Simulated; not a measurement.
# CH5ClSSi: atomisation energy, by script

How much energy holds CH5ClSSi together? The task is an atomisation energy, for CH5ClSSi. SMILES: C[SiH](S)Cl.

Program: an electronic-structure code, driven from Python. Level of theory: PBE/def2-TZVPP. These are calculated values, not measurements.

## 1. Starting point

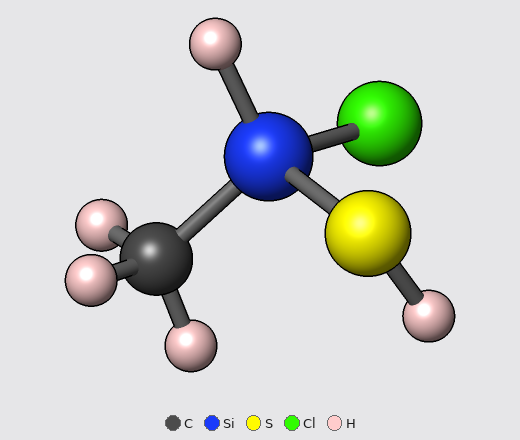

The starting structure, viewed from a chosen angle; carbon dark grey, silicon blue, sulfur yellow, chlorine green, hydrogen pink.

The script holds or builds the structure itself.

## 2. The code

Contents of ch5clssi_tae.py:

```python
from collections import Counter
from dataclasses import dataclass

import dft as az


@dataclass(frozen=True)
class RunConfig:
    basis_set: str = 'def2-TZVPP'
    xc: str = 'pbe'


settings = RunConfig()


def total_energy(molecule, charge=0, unpaired=0):
    calc = (
        molecule.calculation()
        .basis(gaussian=settings.basis_set)
        .functional(settings.xc)
    )
    if charge:
        calc = calc.charge(charge)
    if unpaired:
        calc = calc.spin('collinear', total=unpaired)
    report = calc.run(threads=1).report
    if report['published_state_doubts']:
        print('  doubts:', report['published_state_doubts'])
    return report['free_energy_ev']

geometry_ang = [
    ('C', (-0.2266, 0.9727, -0.5625)),
    ('Si', (0.0546, -0.7579, -0.2075)),
    ('S', (1.5258, -0.8977, 1.3)),
    ('Cl', (-1.5747, -1.6304, 0.4909)),
    ('H', (0.6235, 1.5155, -0.9652)),
    ('H', (-0.6121, 1.5741, 0.3147)),
    ('H', (-1.0254, 1.1268, -1.3338)),
    ('H', (0.5377, -1.4772, -1.4213)),
    ('H', (0.7857, -0.4722, 2.3676)),
]
mol = az.Crystal.molecule()
for symbol, xyz in geometry_ang:
    mol = mol.atom(symbol, xyz)

unpaired = {'C': 2, 'Si': 2, 'S': 2, 'Cl': 1, 'H': 1}
counts = Counter(site.symbol for site in mol.cartesian_sites)
atom_energy = {s: total_energy(az.Crystal.molecule().atom(s, (0, 0, 0)), 0, unpaired[s]) for s in counts}
whole = total_energy(mol, 0, 0)
for s, e in atom_energy.items():
    print(f'{s:2s} x{counts[s]}  {e:14.5f} eV')
print(f'CH5ClSSi: {whole:.5f} eV')
split = sum(counts[s] * e for s, e in atom_energy.items()) - whole
print(f'atomisation energy (no zero-point term): {split:.3f} eV, {split / sum(counts.values()):.3f} eV an atom')
```

## 3. What the engine is handed

The engine receives this input (first run):

```yaml
crystal:
  periodic: [false, false, false]
  atoms:
    - { symbol: C, position_ang: [0.0, 0.0, 0.0] }
basis:
  gaussian:
    orbitals: def2-TZVPP
hamiltonian:
  xc: pbe
magnetization:
  spin_polarized: true
  initial_magnetization: 2.0
```

## 4. The run

Launch:

```console
$ python ch5clssi_tae.py
```

Log:

```text
C  x1     -1028.48074 eV
Si x1     -7870.15586 eV
S  x1    -10828.45464 eV
Cl x1    -12516.10651 eV
H  x5       -13.59523 eV
CH5ClSSi: -32342.52910 eV
atomisation energy (no zero-point term): 31.355 eV, 3.484 eV an atom
```

Run time: 8.7 s. Hardware: 1 thread of Arm Neoverse V1, shared host; peak memory 0.36 GiB.

## 5. What changed from run to run

The engine's inputs for some of the other runs:

Run 3, against run 1:

```diff
@@ -4 +4 @@
-    - { symbol: C, position_ang: [0.0, 0.0, 0.0] }
+    - { symbol: S, position_ang: [0.0, 0.0, 0.0] }
```

Run 4, against run 1:

```diff
@@ -4 +4 @@
-    - { symbol: C, position_ang: [0.0, 0.0, 0.0] }
+    - { symbol: Cl, position_ang: [0.0, 0.0, 0.0] }
@@ -12 +12 @@
-  initial_magnetization: 2.0
+  initial_magnetization: 1.0
```

Run 6, against run 1:

```diff
@@ -4 +4,9 @@
-    - { symbol: C, position_ang: [0.0, 0.0, 0.0] }
+    - { symbol: C, position_ang: [-0.2266, 0.9727, -0.5625] }
+    - { symbol: Si, position_ang: [0.0546, -0.7579, -0.2075] }
+    - { symbol: S, position_ang: [1.5258, -0.8977, 1.3] }
+    - { symbol: Cl, position_ang: [-1.5747, -1.6304, 0.4909] }
+    - { symbol: H, position_ang: [0.6235, 1.5155, -0.9652] }
+    - { symbol: H, position_ang: [-0.6121, 1.5741, 0.3147] }
+    - { symbol: H, position_ang: [-1.0254, 1.1268, -1.3338] }
+    - { symbol: H, position_ang: [0.5377, -1.4772, -1.4213] }
+    - { symbol: H, position_ang: [0.7857, -0.4722, 2.3676] }
@@ -10,3 +17,0 @@
-magnetization:
-  spin_polarized: true
-  initial_magnetization: 2.0
```

## 6. What each run gave

The 6 runs, in the order started:

```csv
run,system,unpaired or total moment,energy (eV),<S²>,SCF cycles,CPU time (s)
1,C,2,-1028.4807,2.00,33,0.36
2,Si,2,-7870.1559,2.00,22,0.47
3,S,2,-10828.4546,2.00,47,0.81
4,Cl,1,-12516.1065,0.75,32,0.58
5,H,1,-13.5952,0.75,8,0.05
6,CH5ClSSi,not set,-32342.5291,0.00,19,5.9
```

Totals carry meaning only in balanced differences at one level of theory.

## 7. Summary of results

| quantity | value |
| --- | --- |
| atomisation energy, no zero point | 31.355 eV |
| runs compared | 6 |

**Reading.** Zero-point motion and spin-orbit terms of the atoms are left out, and both would lower it. 31.355 eV from the electronic energies, without the zero-point term. The geometry is a force-field or estimated start, not a minimum of this method, and the basis set is short of its limit. All parts are taken at fixed geometry, without zero-point energy.
